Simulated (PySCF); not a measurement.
Input

```
{"job": {"kind": "epr", "basis": "pcH-1"}, "charge": 0, "multiplicity": 2}
C     -2.093311     0.310879     0.539589
C     -1.488726     0.382418    -0.779601
Si    -0.183399    -1.045747    -0.938263
C      1.084298    -0.863229     0.464473
Ge     1.899039     0.921160     0.575778
H     -1.615565     0.773942     1.382869
H     -2.930637    -0.334000     0.722828
H     -2.225117     0.249904    -1.570425
H     -0.963755     1.326178    -0.934496
H      0.495292    -0.967867    -2.240954
H     -0.885348    -2.328937    -0.816059
H      0.612861    -1.087604     1.420730
H      1.874642    -1.600022     0.324339
H      2.468735     1.359034    -0.736963
H      0.919436     1.965411     1.005284
H      3.023957     0.947424     1.569460
```

Run with:

```sh
OMP_NUM_THREADS=1 python probes_run.py task.json out
```

Geometry: GFN2-xTB.

The calculation used UKS B3LYP, def2-TZVP-core on Ge, pcH-1 on C H Si, non-relativistic, mean-field spin-orbit, GIAO in PySCF 2.14.0, density-fitted response routines.

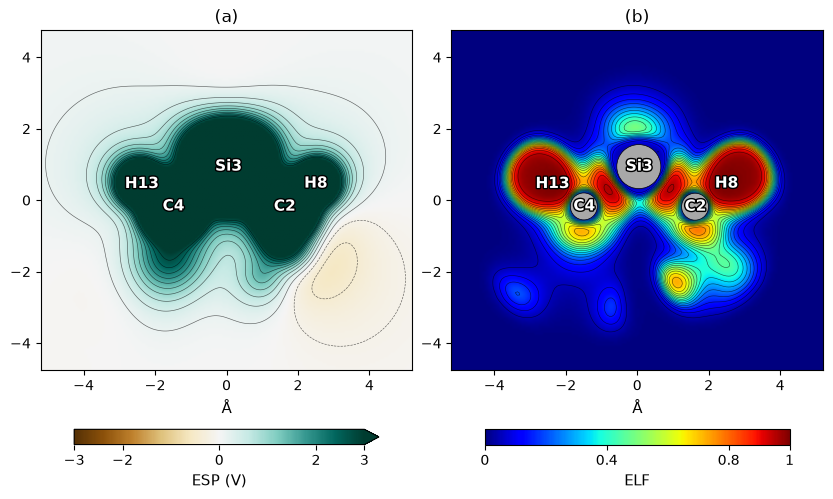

C3H11GeSi (SMILES [CH2]C[SiH2][CH2][GeH3]) (doublet). (a) electrostatic potential; (b) ELF on the plane of atoms Si3, C4 and H13. Grey discs cover the atomic cores in the ELF map.

> Interpret the plot.

The plane passes through C, Si and H nuclei.
C–Si (1.90 Å): the ELF peaks at about 0.95 between the atoms (a covalent bond).
C–H (1.09 Å): the ELF climbs to about 1 towards the hydrogen, as it does in any bond to H (a covalent bond by its length).
C–Si (1.94 Å): the ELF peaks at about 0.95 between the atoms; localised, covalent bonding.
Outside the dense part of the molecule the potential is most negative (−0.6 V) near C1, which lies off the plane.

The PySCF run behind this (16 atoms in its input) took 2.4 min on one thread of Arm Neoverse V2, with a peak memory of 1.3 GiB. The host was shared with other jobs.
